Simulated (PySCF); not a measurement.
C4H6BNO3: spin–spin coupling calculation

System: C4H6BNO3.
Method: PBE0/6-31G indirect spin-spin coupling, non-relativistic, gas phase (PySCF 2.14.0).

The geometry comes from this level: GFN2-xTB. It belongs to a series of runs on one base structure; here: PBE0/6-31G; grid level 3; level_shift 0.3. Figures and captions count atoms from 1; the log counts them from 0 in places.

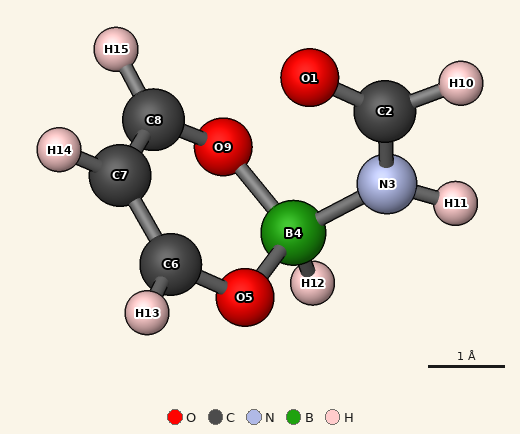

*The structure as given in the input (ball-and-stick view, seen at a tilt; atoms are numbered from 1 in the order of the input).*

Summary

- outcome: converged
- total energy: −460.705277 hartree
- HOMO: −6.97 eV
- LUMO: −2.09 eV
- dipole moment: 1.38 D
- hardware: 1 CPU thread, shared host
- wall time: 30 s
- peak memory: 0.61 GiB

Notes

Settings chosen away from the usual ones: PBE0/6-31G; grid level 3; level_shift 0.3.

Input
```
{"job": {"kind": "j", "xc": "PBE0", "basis": "6-31G", "grid": 3, "scf": {"level_shift": 0.3}}, "charge": 0, "multiplicity": 1}
O      1.142672     0.272610     1.468799
C      1.928023     0.004958     0.584622
N      1.617188    -0.217606    -0.700235
B      0.209844    -0.107793    -1.277283
O     -0.603158    -1.266913    -0.716473
C     -1.374858    -1.095055     0.278253
C     -1.672421     0.134713     0.837531
C     -1.082802     1.247511     0.251369
O     -0.351992     1.216823    -0.783386
H      3.014609    -0.078026     0.792304
H      2.386968    -0.420449    -1.316463
H      0.202158    -0.146232    -2.457117
H     -1.825545    -2.005467     0.674411
H     -2.307357     0.225325     1.697778
H     -1.287743     2.243592     0.643977
```

The first line tells a small driver script what to run in PySCF; the rest is the geometry in Å.

Launch command:
```bash
OMP_NUM_THREADS=1 python <driver script> task.json out
```

Output
```
final grid: 185520 points
cycle   1  E = -460.3746594123  dE =  2.115e+00  |g| = 1.174e+00  |ddm| = 3.932e+00
cycle   2  E = -460.4333653024  dE = -5.871e-02  |g| = 1.240e+00  |ddm| = 2.188e+00
cycle   3  E = -460.6812759275  dE = -2.479e-01  |g| = 3.412e-01  |ddm| = 7.014e-01
cycle   4  E = -460.7030072994  dE = -2.173e-02  |g| = 9.854e-02  |ddm| = 2.852e-01
cycle   5  E = -460.7051677057  dE = -2.160e-03  |g| = 1.612e-02  |ddm| = 1.188e-01
cycle   6  E = -460.7052514752  dE = -8.377e-05  |g| = 9.224e-03  |ddm| = 3.112e-02
cycle   7  E = -460.7052725335  dE = -2.106e-05  |g| = 3.307e-03  |ddm| = 9.753e-03
cycle   8  E = -460.7052759467  dE = -3.413e-06  |g| = 1.179e-03  |ddm| = 4.761e-03
cycle   9  E = -460.7052766331  dE = -6.864e-07  |g| = 3.829e-04  |ddm| = 2.181e-03
cycle  10  E = -460.7052768034  dE = -1.703e-07  |g| = 2.148e-04  |ddm| = 1.037e-03
cycle  11  E = -460.7052768676  dE = -6.425e-08  |g| = 1.309e-04  |ddm| = 6.130e-04
cycle  12  E = -460.7052768930  dE = -2.532e-08  |g| = 9.387e-05  |ddm| = 3.630e-04
cycle  13  E = -460.7052769044  dE = -1.143e-08  |g| = 5.499e-05  |ddm| = 2.386e-04
cycle  14  E = -460.7052769090  dE = -4.623e-09  |g| = 3.837e-05  |ddm| = 1.553e-04
cycle  15  E = -460.7052769111  dE = -2.120e-09  |g| = 2.267e-05  |ddm| = 1.069e-04
cycle  16  E = -460.7052769120  dE = -8.231e-10  |g| = 1.308e-05  |ddm| = 6.617e-05
level shift removed, Fock matrix diagonalised once more
converged SCF energy = -460.7052769120

Indirect spin-spin couplings (Hz)
  i      j    bonds     total        FC       PSO       DSO        SD
  0 O    3 B    3     -0.137    -0.067    -0.005    -0.015    -0.049
  0 O    9 H    2     -4.577    -6.936     2.083     0.276         -
  0 O   10 H    3      0.251    -1.604     1.456     0.399         -
  0 O   11 H    4      0.304     0.069     0.049     0.186         -
  0 O   12 H    6      0.277     0.286    -0.054     0.046         -
  0 O   13 H    7      0.221     0.169     0.060    -0.009         -
  0 O   14 H    6     -0.413    -0.308    -0.076    -0.029         -
  1 C    3 B    2     -3.574    -3.564    -0.019     0.019    -0.009
  1 C    9 H    1    181.611   180.436    -0.140     1.315         -
  1 C   10 H    2      1.859     3.473    -1.240    -0.374         -
  1 C   11 H    3      4.404     4.639     0.110    -0.346         -
  1 C   13 H    6     -0.204    -0.003     0.081    -0.282         -
  2 N    3 B    1    -28.266   -28.654     0.698    -0.159    -0.151
  2 N    9 H    2    -10.535   -11.135     0.524     0.075         -
  2 N   10 H    1    -80.048   -77.283    -2.269    -0.497         -
  2 N   11 H    2     -1.788    -1.822     0.089    -0.054         -
  2 N   13 H    5      0.450     0.363    -0.036     0.123         -
  2 N   14 H    4      0.207     0.113    -0.019     0.112         -
  3 B    4 O    1      2.982     2.709     0.834    -0.217    -0.344
  3 B    5 C    2     -3.265    -3.010    -0.225    -0.009    -0.021
  3 B    6 C    3      7.394     7.556    -0.155     0.024    -0.031
  3 B    7 C    2     -3.402    -3.146    -0.230    -0.004    -0.022
  3 B    8 O    1      2.646     2.436     0.791    -0.220    -0.360
  3 B    9 H    3      5.219     5.560     0.174    -0.524     0.009
  3 B   10 H    2      5.012     5.471    -0.179    -0.290     0.009
  3 B   11 H    1    158.852   157.670    -0.675     1.616     0.241
  3 B   12 H    3      5.038     5.542     0.099    -0.623     0.020
  3 B   13 H    4     -0.786    -0.374     0.095    -0.504    -0.003
  3 B   14 H    3      5.063     5.568     0.095    -0.623     0.023
  4 O    9 H    4      0.213     0.127    -0.058     0.144         -
  4 O   10 H    3     -0.784    -0.813    -0.099     0.128         -
  4 O   11 H    2    -10.059   -10.108     0.143    -0.093         -
  4 O   12 H    2    -13.109   -14.889     1.633     0.147         -
  4 O   13 H    3     -0.316    -1.322     0.724     0.282         -
  4 O   14 H    4      0.941     0.917    -0.215     0.239         -
  5 C    9 H    5      0.232     0.408     0.103    -0.280         -
  5 C   10 H    4     -0.624    -0.295     0.099    -0.428         -
  5 C   11 H    3      2.227     2.625    -0.012    -0.387         -
  5 C   12 H    1    182.377   181.639    -0.434     1.172         -
  5 C   13 H    2      0.945     2.233    -1.059    -0.229         -
  5 C   14 H    3      4.448     4.664     0.238    -0.453         -
  6 C    9 H    6     -0.202    -0.004     0.105    -0.304         -
  6 C   11 H    4     -0.221     0.132    -0.057    -0.296         -
  6 C   12 H    2      5.791     6.797    -0.760    -0.245         -
  6 C   13 H    1    176.075   174.359     0.621     1.094         -
  6 C   14 H    2      5.811     6.750    -0.717    -0.222         -
  7 C    9 H    5     -0.314    -0.124     0.118    -0.307         -
  7 C   10 H    4     -0.655    -0.299     0.107    -0.463         -
  7 C   11 H    3      2.206     2.622    -0.022    -0.394         -
  7 C   12 H    3      4.537     4.751     0.237    -0.450         -
  7 C   13 H    2      1.138     2.381    -1.036    -0.206         -
  7 C   14 H    1    184.053   183.375    -0.521     1.199         -
  8 O   10 H    3     -1.441    -1.541    -0.072     0.172         -
  8 O   11 H    2     -9.179    -9.229     0.146    -0.096         -
  8 O   12 H    4      0.856     0.827    -0.207     0.237         -
  8 O   13 H    3     -0.551    -1.492     0.662     0.279         -
  8 O   14 H    2    -13.003   -14.807     1.667     0.137         -
  9 H   10 H    3      2.678     2.763    -0.366     0.281         -
  9 H   11 H    4     -0.282     0.552     0.577    -1.411         -
  9 H   12 H    6     -0.949    -0.227     0.363    -1.085         -
  9 H   13 H    7     -0.772     0.045     0.399    -1.216         -
  9 H   14 H    6     -0.788    -0.006     0.374    -1.157         -
 10 H   11 H    3      4.213     3.970    -0.107     0.350         -
 10 H   12 H    5     -0.829     0.186     0.460    -1.475         -
 10 H   13 H    6     -1.171    -0.055     0.522    -1.637         -
 10 H   14 H    5     -0.862     0.283     0.503    -1.648         -
 11 H   12 H    4     -1.436    -0.298     0.494    -1.633         -
 11 H   13 H    5     -1.080     0.028     0.502    -1.610         -
 11 H   14 H    4     -1.424    -0.254     0.503    -1.673         -
 12 H   13 H    3      4.728     5.005     0.012    -0.288         -
 12 H   14 H    4      1.724     2.880     0.691    -1.846         -
 13 H   14 H    3      4.667     4.878     0.008    -0.219         -
```

Hardware: one thread of Arm Neoverse N1. The machine was shared with other jobs.
